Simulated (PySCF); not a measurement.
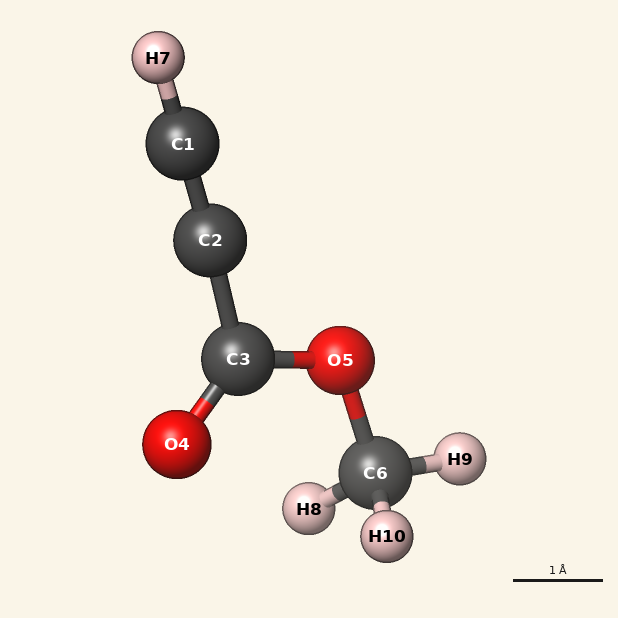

Atoms carry their numbers in the input. The computed structure is the end point of a PBE0-D3(BJ)/def2-SVP optimisation. No frequency run is at hand to confirm it as a minimum.

What are the angles C2–C1–H7, C1–C2–C3, C2–C3–O4, C2–C3–O5, O4–C3–O5, C3–O5–C6, O5–C6–H9, O5–C6–H8?

```csv
angle,degrees
C2–C1–H7,179.8
C1–C2–C3,177.2
C2–C3–O4,124.2
C2–C3–O5,111.2
O4–C3–O5,124.6
C3–O5–C6,115.3
O5–C6–H9,106.1
O5–C6–H8,110.8
```

Time and hardware: the PBE0-D3(BJ)/def2-SVP geometry optimisation behind this (10 atoms in its input) needed 26 s of wall time on one thread (processor not recorded).
